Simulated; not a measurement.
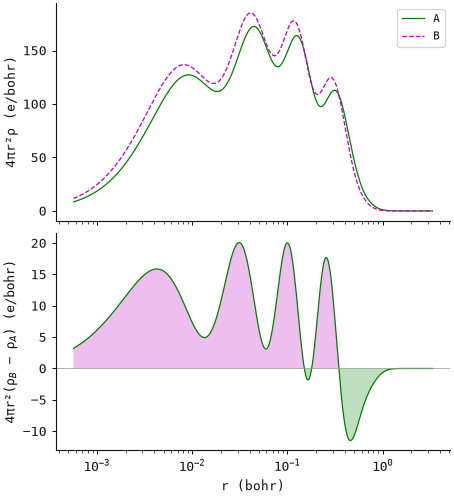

Two nuclei with the same 62 electrons, [Kr] 4d10 4f14 5s2, were computed: Ac²⁷⁺; Pu³²⁺. Level of theory: scalar-relativistic Kohn-Sham, r2SCAN, spin-unpolarised, spherical densities, finite nucleus. Computed with the in-house radial solver.

The plot shows both radial densities and the radial density of run B less that of run A; on the logarithmic r axis, areas aren't charges.

Assign A and B and describe the change of the density.

A is Ac²⁷⁺; B is Pu³²⁺. B holds 3.5 electrons more than A where the difference is positive (most at r = 0.031 bohr) and 3.5 electrons fewer where it is negative (most at r = 0.46 bohr), with no net change. The larger nuclear charge draws every shell in.

Timing: two timed runs behind this took 0.11 s of wall time each, on one thread (processor not recorded).
